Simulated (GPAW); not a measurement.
**CCl2: frequency calculation**

- system: CCl2
- method: revPBE/sz(dzp), RKS, dispersion D3(0), scalar-relativistic datasets (GPAW 26.7.0)

The geometry was optimised with revPBE/lcao.

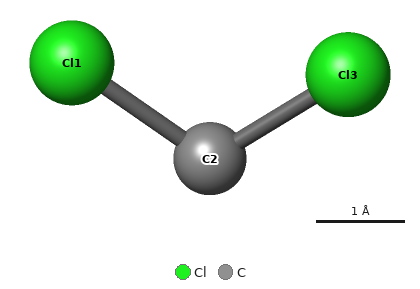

Fig. 1: The structure (ball-and-stick view, seen at a tilt; atoms are numbered from 1 in the order of the input).

Input (run_vib.py):
```python
from ase.calculators.mixing import SumCalculator
from ase.io import read
from ase.thermochemistry import IdealGasThermo
from ase.vibrations import Vibrations
from dftd3.ase import DFTD3
from gpaw import GPAW

# Atomic positions
atoms = read('relaxed.xyz')

# DFT calculator
calculator = GPAW(mode='lcao',
                  basis='sz(dzp)',
                  h=0.18,
                  xc='revPBE',
                  convergence={'density': 1e-05},
                  maxiter=150,
                  symmetry='off',
                  txt='run.txt')
atoms.calc = SumCalculator([DFTD3(method='revPBE', damping='d3zero'), calculator])

energy = atoms.get_potential_energy()
vib = Vibrations(atoms, delta=0.01)
vib.run()
vib.summary()
freqs = vib.get_frequencies()
zpe = vib.get_zero_point_energy()

thermo = IdealGasThermo(vib_energies=vib.get_energies(), potentialenergy=energy, atoms=atoms, geometry='nonlinear',
                        symmetrynumber=2, spin=0.0, ignore_imag_modes=True)
H = thermo.get_enthalpy(298.15, verbose=False)
S = thermo.get_entropy(298.15, 1000.0, verbose=False)
G = thermo.get_gibbs_energy(temperature=298.15, pressure=1000.0)
```

File relaxed.xyz:
```
3
Lattice="12.959999999999999 0.0 0.0 0.0 11.52 0.0 0.0 0.0 11.52" Properties=species:S:1:pos:R:3:forces:R:3 energy=-6.924684146746524 pbc="F F F"
Cl       7.76815737       5.23706317       6.40344320      -0.00670023      -0.00214610      -0.00108663
C        6.08942308       4.90390453       5.43913842      -0.00700637       0.00039418      -0.00171900
Cl       5.22406254       6.64413487       5.14666895      -0.00016032       0.00144032      -0.00305792
```

Launch command:
```bash
python3 -u run_vib.py | tee run_vib.out
```

What the program printed:
```
---------------------
  #    meV     cm^-1
---------------------
  0   17.5i    141.3i
  1   12.0i     97.1i
  2    7.6i     61.6i
  3    4.2      33.7
  4   10.9      87.8
  5   16.3     131.3
  6   29.3     236.4
  7   81.4     656.8
  8   85.8     692.3
---------------------
Zero-point energy: 0.114 eV
Enthalpy components at T = 298.15 K:
===============================
Enthalpy components at T = 298.15 K:
===============================
E_pot                 -6.925 eV
E_ZPE                  0.098 eV
Cv_trans (0->T)        0.039 eV
Cv_rot (0->T)          0.039 eV
Cv_vib (0->T)          0.020 eV
-------------------------------
U                     -6.729 eV
===============================
(C_v -> C_p)           0.026 eV
-------------------------------
H                     -6.703 eV
===============================

Entropy components at T = 298.15 K and P = 1000.0 Pa:
=================================================
{"":15s}{"S":13s}     {"T*S:13s}
S_trans (1 bar)    0.0016992 eV/K        0.507 eV
S_rot              0.0010062 eV/K        0.300 eV
S_elec             0.0000000 eV/K        0.000 eV
S_vib              0.0001087 eV/K        0.032 eV
S (1 bar -> P)     0.0003968 eV/K        0.118 eV
-------------------------------------------------
S                  0.0032110 eV/K        0.957 eV
=================================================

Free energy components at T = 298.15 K and P = 1000.0 Pa:
=======================
    H         -6.703 eV
 -T*S         -0.957 eV
-----------------------
    G         -7.661 eV
=======================
```

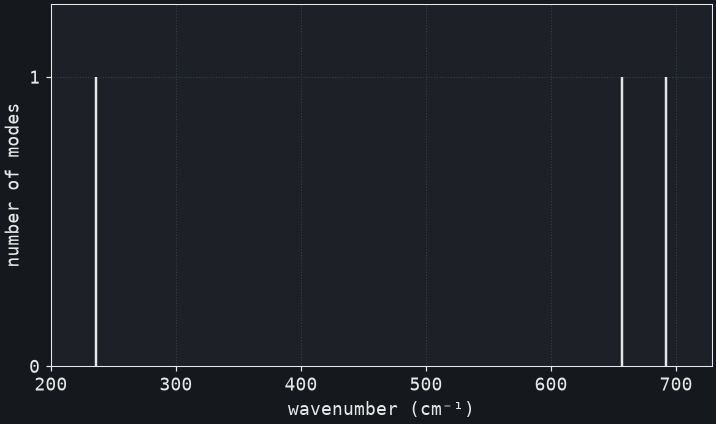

Fig. 2: Harmonic vibrational wavenumbers from the force constants; neighbouring modes closer than 3 cm⁻¹ are counted in one stick. 3 modes from 236 to 692 cm⁻¹, none imaginary.

Key numbers:

| quantity | value |
| --- | --- |
| outcome | converged |
| energy relative to the program's reference atoms | −6.9247 eV |
| basis functions | 12 |
| zero-point energy | 0.003612 hartree |
| wavenumbers, lowest and highest | 236 and 692 cm⁻¹ |
| hardware | 1 thread of Intel Xeon @ 2.50GHz (Skylake/Cascade Lake), 189 GiB of memory available, shared host |
| wall time | 5.8 min |
| peak memory | 0.71 GiB |
